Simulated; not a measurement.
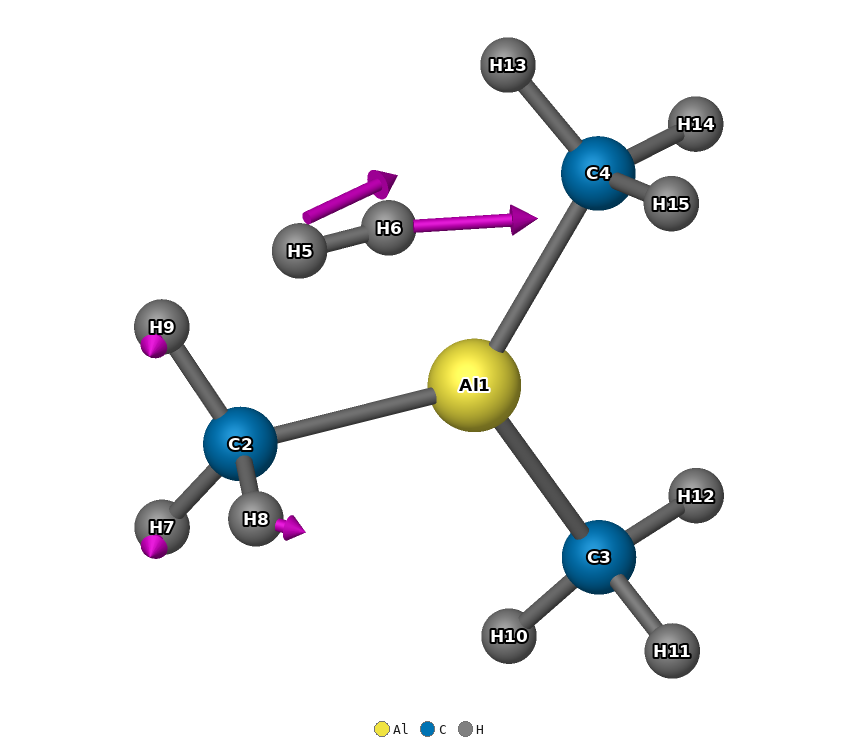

The arrows show one normal mode. Harmonic vibrations computed with RKS PBE0-D4/def2-TZVP at a stationary point of the same level.

> At what wavenumber does it lie?

188 cm⁻¹; it is mode 8 of 39 counted from the lowest.

Run time: the PBE0-D4/def2-TZVP vibrational analysis behind this (15 atoms in its input) needed 81 s of wall time on 8 threads of Arm Neoverse V2. The host was shared with other jobs. The program was a development build.
